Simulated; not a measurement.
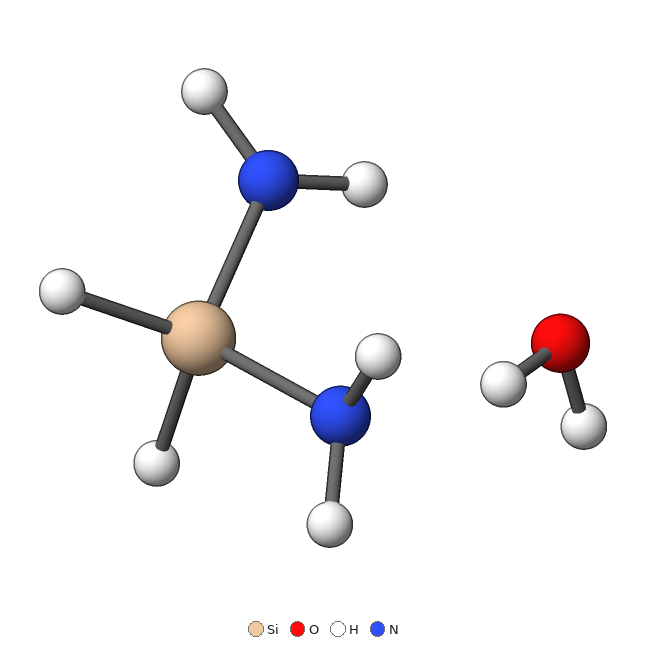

Sticks follow a distance rule. Harmonic vibrations computed with RKS PBE0-D4/def2-TZVP at a stationary point of the same level.

Question: Is this a minimum or a saddle point?

Answer: A minimum: no imaginary frequency, and the lowest mode lies at 75 cm⁻¹.

Question: How many vibrational modes are there, and where do they lie?

Answer: 30 modes: 75, 130, 163, 192, 220, 272, 340, 440, 535, 574, 620, 702, 728, 794, 828, 896, 923, 982, 993, 1568, 1578, 1650, 2177, 2194, 3563, 3571, 3587, 3660, 3713, 3918 cm⁻¹.

Run time: the PBE0-D4/def2-TZVP vibrational analysis behind this (12 atoms in its input) took 2.1 min (wall time) on 4 threads of Arm Neoverse V1. The host was shared with other jobs. The program was a development build.
